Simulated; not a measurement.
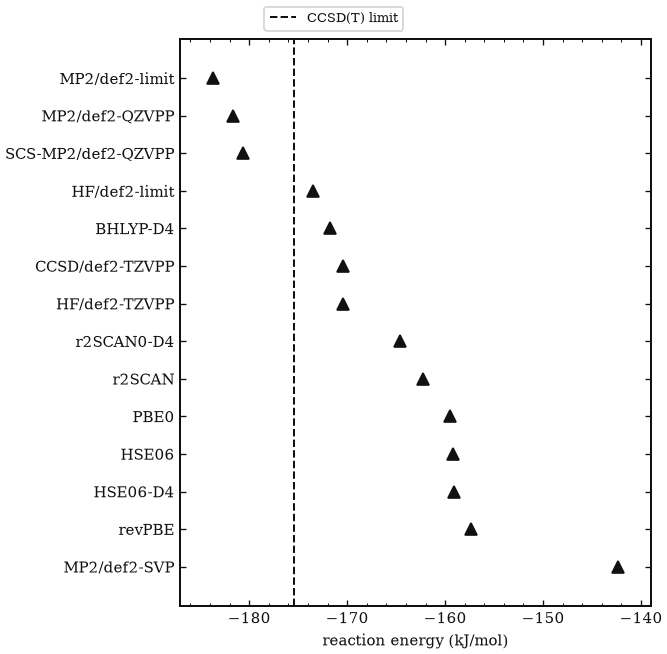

Electronic reaction energy of CH₄F₂OSi (FC(F)O[SiH3]) → CH₄F₂OSi (FCO[SiH2]F) (SMILES in brackets) at several levels (functionals in def2-TZVPP unless a basis is named), isolated molecules at PBE0-D4 triple-zeta geometries, minima by their frequencies, no zero-point or thermal terms. The line is frozen-core CCSD(T) at the basis limit (MP2 extrapolated from triple and quadruple zeta, plus CCSD(T) less MP2 in a smaller set). No dispersion term is added to r2SCAN, PBE0, HSE06 and revPBE. The distance of MP2/def2-QZVPP, SCS-MP2/def2-QZVPP, CCSD/def2-TZVPP and MP2/def2-SVP to the limit includes basis error. The limit lies 7.0 kJ/mol from CCSD(T)/def2-TZVPP, so the line itself is uncertain by a part of that.

What range do the values span, the line included?

From −183.7 kJ/mol (MP2/def2-limit) to −142.3 kJ/mol (MP2/def2-SVP).

Which level comes closest to the line (CCSD(T) limit), and which misses most?

Closest HF/def2-limit (−173.5 kJ/mol), against −175.5 kJ/mol; farthest MP2/def2-SVP (−142.3 kJ/mol).

Caveats: one conformer of each flexible molecule.
